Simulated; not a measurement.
## What a change does: single-point calculation on CH₆BClSn

System: CH₆BClSn, SMILES B[CH2][SnH2][Cl].
Method of run A: RKS PBE0-D4/def2-SVP.

Text and figures count atoms from 1; the logs count them from 0 in places.

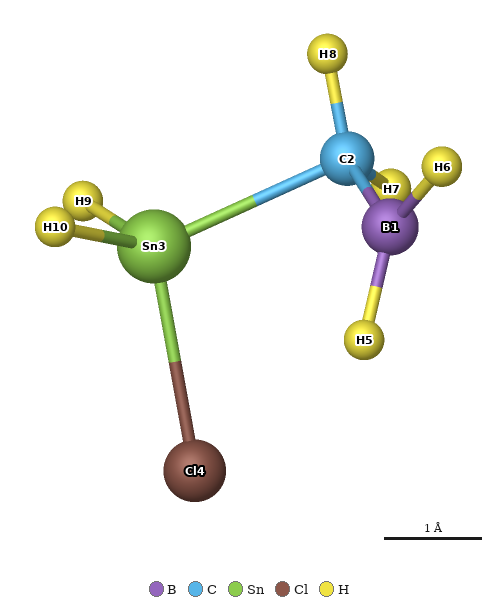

Figure 1. The structure as given in the input (ball-and-stick view, seen at a tilt; atoms are numbered from 1 in the order of the input). Sticks mark near contacts. Bond lengths as drawn: B–C 1.53 Å, B–H 1.21 Å, Cl–Sn 2.36 Å, C–H 1.10 Å, C–Sn 2.19 Å and H–Sn 1.71 Å.

### Input, run A
```yaml
crystal:
  periodic: [false, false, false]
  atoms:
    - { symbol: B, position_ang: [-1.099342, 1.127917, -0.113579] }
    - { symbol: C, position_ang: [-0.153362, 0.499063, 0.906588] }
    - { symbol: Sn, position_ang: [-0.402729, -1.586799, 0.274087] }
    - { symbol: Cl, position_ang: [-2.704206, -2.014188, 0.561798] }
    - { symbol: H, position_ang: [-2.145716, 0.587403, -0.395263] }
    - { symbol: H, position_ang: [-0.770704, 2.117951, -0.730859] }
    - { symbol: H, position_ang: [-0.475589, 0.449555, 1.956465] }
    - { symbol: H, position_ang: [0.926691, 0.677157, 0.807868] }
    - { symbol: H, position_ang: [0.426977, -2.614207, 1.358095] }
    - { symbol: H, position_ang: [-0.062553, -1.924263, -1.364863] }
basis:
  gaussian: { orbitals: def2-SVP }
hamiltonian:
  xc: pbe0
  dispersion: d4
output:
  forces: true
```

Launched with:
```bash
dft run input.yaml --threads 1 --pin off --max-ram 2560MiB --backend cpu --events-out ev --progress --plain --runs-dir out
```

Hardware: 1 thread of Arm Neoverse V2, 24 GiB of memory available, shared host.

### Output (run A)
```
Engine: dft, aarch64-unknown-linux-gnu
Functional definition: PBE0
  parameter a = 0.25
  parameter kappa = 0.804
  parameter beta = 0.06672455060314922
  exchange = (1 - a)*pbe_x(kappa = kappa, mu = beta*pi^2/3) + a*exact_x
  correlation = pbe_c(beta = beta)
1102 factors; integrals over basis functions are off by at most 1.3e-3 eV
mean field evaluation 1: about -20148.3855 eV, gradient 4.3e1 eV
mean field evaluation 2: about -20144.6759 eV, gradient 5.4e1 eV
mean field evaluation 4: about -20153.3198 eV, gradient 1.4e0 eV
mean field evaluation 8: about -20153.4592 eV, gradient 1.3e-1 eV
mean field evaluation 16: about -20153.4592 eV, gradient 1.3e-5 eV
mean field -20153.45923440 eV, -740.6259663588 hartree, gradient 1.4e-5 eV, S^2 0.000000; 0 other end points of the search recorded, 0 dependent functions left out
the calculation of the forces begins
reference -20153.45926609 eV, -740.6259675234 hartree; 28, 28 occupied and 74, 74 virtual orbitals, 1102 factors
Total energy: -20153.65726657 eV, -740.6332439068 hartree
Atom 0 at    -1.099342     1.127917    -0.113579 Å, force    -0.093976     0.652903    -0.343177 eV/Å
Atom 1 at    -0.153362     0.499063     0.906588 Å, force     0.299828    -0.982553    -0.266731 eV/Å
Atom 2 at    -0.402729    -1.586799     0.274087 Å, force     0.038038    -0.055113     0.261293 eV/Å
Atom 3 at    -2.704206    -2.014188     0.561798 Å, force    -0.023138    -0.150317     0.062460 eV/Å
Atom 4 at    -2.145716     0.587403    -0.395263 Å, force    -0.165911     0.313973     0.220536 eV/Å
Atom 5 at    -0.770704     2.117951    -0.730859 Å, force     0.047168    -0.127317    -0.213439 eV/Å
Atom 6 at    -0.475589     0.449555     1.956465 Å, force    -0.092351    -0.134986     0.015671 eV/Å
Atom 7 at     0.926691     0.677157     0.807868 Å, force    -0.066801     0.553909     0.287985 eV/Å
Atom 8 at     0.426977    -2.614207     1.358095 Å, force     0.035842    -0.116559    -0.000632 eV/Å
Atom 9 at    -0.062553    -1.924263    -1.364863 Å, force     0.021301     0.046061    -0.023964 eV/Å
Dipole moment:     0.602558     0.061997     0.087810 e Å
```

The input of run B differs as follows (lines with − go, lines with + come):
```diff
-    - { symbol: Sn, position_ang: [-0.402729, -1.586799, 0.274087] }
-    - { symbol: Cl, position_ang: [-2.704206, -2.014188, 0.561798] }
+    - { symbol: Sn, position_ang: [0.759817, -0.981174, -0.430598] }
+    - { symbol: Cl, position_ang: [-0.362664, -2.993802, 0.071002] }
-    - { symbol: H, position_ang: [-0.475589, 0.449555, 1.956465] }
-    - { symbol: H, position_ang: [0.926691, 0.677157, 0.807868] }
-    - { symbol: H, position_ang: [0.426977, -2.614207, 1.358095] }
-    - { symbol: H, position_ang: [-0.062553, -1.924263, -1.364863] }
+    - { symbol: H, position_ang: [-0.581192, -0.145711, 1.687453] }
+    - { symbol: H, position_ang: [0.70046, 1.087628, 1.270671] }
+    - { symbol: H, position_ang: [2.396109, -1.209654, 0.004599] }
+    - { symbol: H, position_ang: [0.539492, -0.723773, -2.104204] }
```

How does run B compare with run A?

On the same kind of shared host run B took about 340 times as long.

### Output (run B)
```
Engine: dft, aarch64-unknown-linux-gnu
Functional definition: PBE0
  parameter a = 0.25
  parameter kappa = 0.804
  parameter beta = 0.06672455060314922
  exchange = (1 - a)*pbe_x(kappa = kappa, mu = beta*pi^2/3) + a*exact_x
  correlation = pbe_c(beta = beta)
1101 factors; integrals over basis functions are off by at most 9.6e-4 eV
mean field evaluation 1: about -20148.7828 eV, gradient 4.3e1 eV
mean field evaluation 2: about -20145.3755 eV, gradient 5.3e1 eV
mean field evaluation 4: about -20153.6854 eV, gradient 1.5e0 eV
mean field evaluation 8: about -20153.8255 eV, gradient 8.7e-2 eV
mean field evaluation 16: about -20153.8255 eV, gradient 2.8e-5 eV
mean field -20153.82553100 eV, -740.6394275108 hartree, gradient 2.8e-5 eV, S^2 0.000000; 0 other end points of the search recorded, 0 dependent functions left out
the calculation of the forces begins
reference -20153.82556232 eV, -740.6394286616 hartree; 28, 28 occupied and 74, 74 virtual orbitals, 1101 factors
Total energy: -20154.01803568 eV, -740.6465019271 hartree
Atom 0 at    -1.099342     1.127917    -0.113579 Å, force     0.010601     0.036949    -0.012724 eV/Å
Atom 1 at    -0.153362     0.499063     0.906588 Å, force     0.060168     0.014904    -0.033859 eV/Å
Atom 2 at     0.759817    -0.981174    -0.430598 Å, force    -0.044433    -0.030281     0.012771 eV/Å
Atom 3 at    -0.362664    -2.993802     0.071002 Å, force     0.011024     0.000461    -0.002125 eV/Å
Atom 4 at    -2.145716     0.587403    -0.395263 Å, force    -0.022033     0.015447     0.040096 eV/Å
Atom 5 at    -0.770704     2.117951    -0.730859 Å, force     0.010196    -0.034268    -0.029676 eV/Å
Atom 6 at    -0.581192    -0.145711     1.687453 Å, force     0.006311    -0.054868    -0.027387 eV/Å
Atom 7 at     0.700460     1.087628     1.270671 Å, force    -0.039533     0.034545     0.049387 eV/Å
Atom 8 at     2.396109    -1.209654     0.004599 Å, force     0.003443     0.009461     0.003822 eV/Å
Atom 9 at     0.539492    -0.723773    -2.104204 Å, force     0.004255     0.007650    -0.000305 eV/Å
Dipole moment:     0.396980     0.323990     0.034198 e Å
```

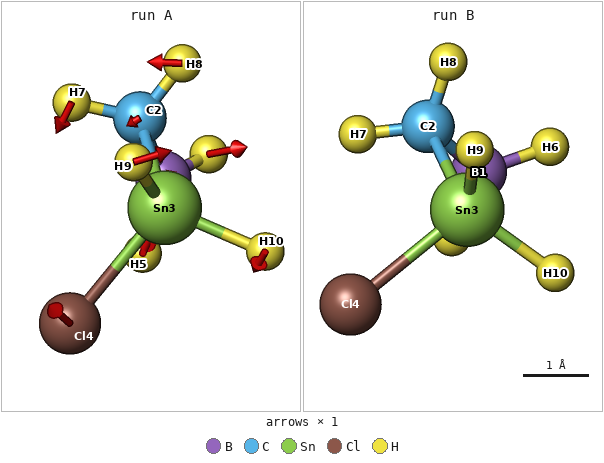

Figure 2. The two input geometries at one scale (ball-and-stick view, seen at an oblique angle). The red arrows on the first give the shifts of the atoms after the best rigid fit, at true length. H6 moves most after the best rigid fit: 0.86 Å. Largest moves by element: H 0.86 Å, Cl 0.79 Å, C 0.26 Å, B 0.24 Å, Sn 0.05 Å.

### The two runs side by side

| quantity | run A | run B |
| --- | --- | --- |
| outcome | converged | converged |
| total energy (hartree) | −740.633244 | – |
| largest force (eV/Å) | 1.061 | – |
| basis functions | 102 | – |
| wall time (shared host) | 4.9 s | 28 min |
